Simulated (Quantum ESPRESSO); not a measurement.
# How the atoms sit in In₂SbAs

In₂SbAs, tetragonal, space group P4̄m2 (No. 115), with a = 4.444 Å and c = 6.290 Å. The picture shows the structure after relaxing cell and atoms with PBEsol in Quantum ESPRESSO.

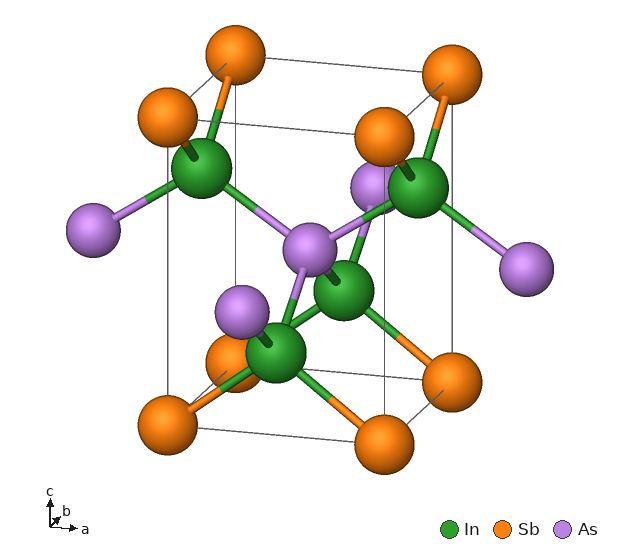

The frame is the conventional cell. Atoms beyond the cell are drawn where they complete the neighbours of those inside.

Each In has two Sb and two As neighbours, two at 2.66 Å and two at 2.78 Å, at the corners of a tetrahedron. Each Sb is bound to four In. Each As is bound to four In. Taken together, the bonds run through the whole crystal in three dimensions.

With 1 formula unit in a cell of 124.2 Å³ the density is 5.70 g/cm³. This arrangement was built for the calculation; it isn't taken from a measured crystal.

Measured cost: 3 min on 8 MPI ranks of Arm Neoverse V2, shared host (Quantum ESPRESSO's pw.x, cell relaxation, PBEsol, In2SbAs, 4 atoms, k-mesh 8×8×6, cutoff 40 Ry).

[This study's Quantum ESPRESSO runs used version 7.5.]
